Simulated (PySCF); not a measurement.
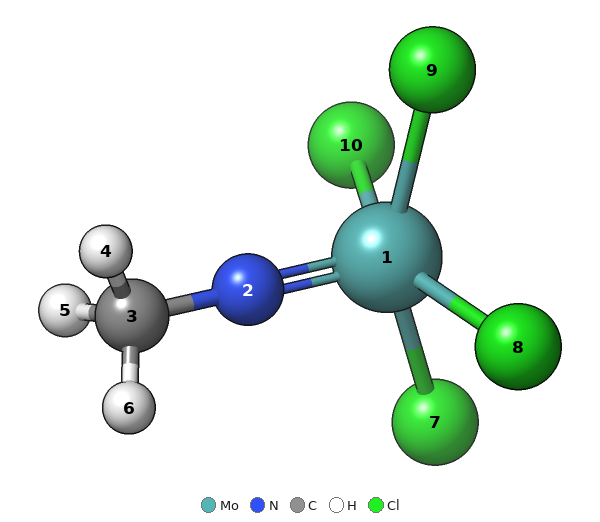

Charge −1, doublet. The computed structure is the end point of a PBE0-D3(BJ)/def2-SVP optimisation. No frequency run is at hand to confirm it as a minimum. Other spin states may lie lower.

What is the geometry at Mo1?

Answer. Mo1 has 5 neighbours (N2 at 1.68, Cl7 at 2.38, Cl8 at 2.38, Cl9 at 2.38, Cl10 at 2.38 Å); the arrangement is square pyramidal.

How are the neighbours of atom 3 arranged?

Answer. C3 has 4 neighbours (N2 at 1.40, H4 at 1.10, H5 at 1.10, H6 at 1.10 Å); the arrangement is tetrahedral.

Describe the coordination of atom 2.

Answer. N2 has 2 neighbours (Mo1 at 1.68, C3 at 1.40 Å); the arrangement is linear.

Cost: the PBE0-D3(BJ)/def2-SVP geometry optimisation behind this (10 atoms in its input) took 2 min of wall time on one thread (processor not recorded).
